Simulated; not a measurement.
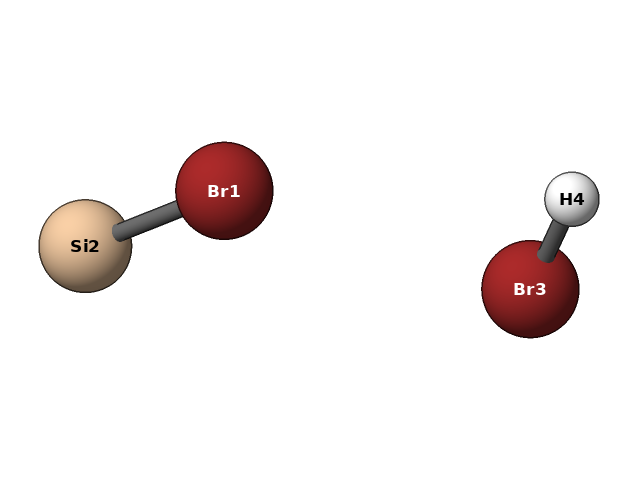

The questions are on Mulliken charges. State: charge +1, singlet. Computed geometry: PBE0-D4/def2-TZVP optimisation. No frequency run is at hand to confirm it as a minimum. Level of theory: RKS PBE0-D4/def2-TZVP.

### Which atom carries the highest charge (most positive or least negative)?

Si2 (0.78 e).

### And the lowest?

Br3 (−0.20 e).

List the Mulliken charges.

```csv
atom,value (e)
Br1,0.18
Si2,0.78
Br3,−0.20
H4,0.24
```

Mulliken values depend strongly on the basis set and can even reverse the polarity of a bond.

The PBE0-D4/def2-TZVP run behind this (4 atoms in its input) took 1.8 min of wall time on 2 threads of Arm Neoverse V2. The host was shared, and the program was a development build.
